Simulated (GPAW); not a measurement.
# The band structure of GeSe

A single layer of GeSe with a rectangular cell, 2.6 Å from its lowest to its highest nuclei, a = 4.243 Å and b = 3.979 Å in the plane. The plot shows bands calculated in GPAW with the PBE functional (a plane-wave cutoff of 450 eV). Dots are the computed points. Zero is the top of the valence band.

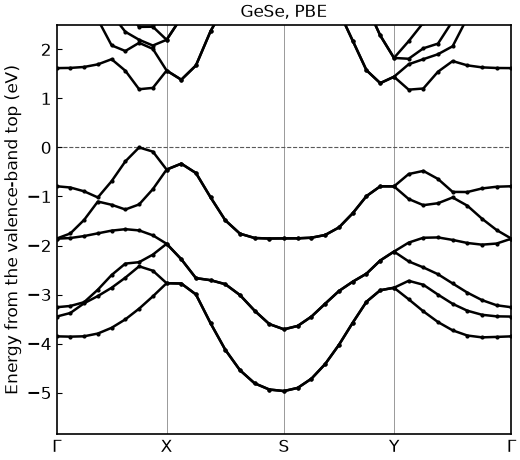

**Where on the path does the valence band peak?** Between X and Γ (about 25 % of the way from X).

**Where is the bottom of the conduction band?** Between Y and Γ (about 13 % of the way from Y). Another minimum, between X and Γ (about 25 % of the way from X), lies only 9 meV higher.

**Is the gap on this path direct, and how large is it?** It is indirect, but only by 9 meV: 1.18 eV.

PBE as a rule gives too small a gap, so the measured one is probably larger. The run leaves out spin–orbit coupling, which splits some of these bands by up to a few tenths of an eV.

Wall times in the study that this comes from, which may hold more runs than are used here (GPAW, PBE, GeSe, 4 atoms, cutoff 450 eV), all on 4 MPI ranks of Arm Neoverse V1, shared host:

| run | k-mesh | wall time |
| --- | --- | --- |
| SCF | 8×8×1 | 13 s |
| bands | – | 12 s |

Each time is that of one step. Some steps read the files of earlier runs, which need not all be listed here.
